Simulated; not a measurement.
# Band structure of GaN

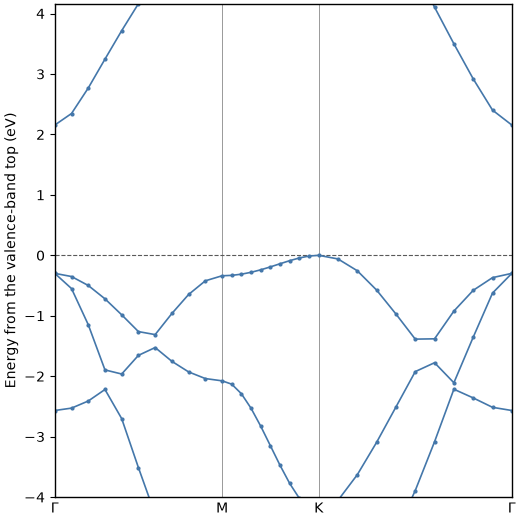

A single layer of GaN with a hexagonal cell, flat, with a = 3.212 Å in the plane. The bands below were calculated with the PBE functional (a plane-wave cutoff of 420 eV and 9 × 9 × 1 k-points). Dots are the computed points. Zero is the top of the valence band.

Along this path the valence-band top lies at K and the conduction-band bottom at Γ. That makes an indirect gap of 2.16 eV. Vertical transitions start at 2.45 eV, at Γ. Gaps from PBE tend to fall short of measured ones, often by a third or more.

| point | highest filled (eV) | lowest empty (eV) | difference (eV) |
| --- | --- | --- | --- |
| Γ | −0.30 | 2.16 | 2.45 |
| M | −0.34 | 4.77 | 5.11 |
| K | 0.00 | 5.07 | 5.07 |

Some of these levels lie outside the frame of the plot.

Cost of the run (SCF and bands, PBE, GaN, 2 atoms, k-mesh 9×9×1, cutoff 420 eV): 8.6 s of wall time on 1 × NVIDIA H100 80GB HBM3 (shared by up to 6 runs) with 3 threads of AMD EPYC 7R13 (Zen 3), shared host.
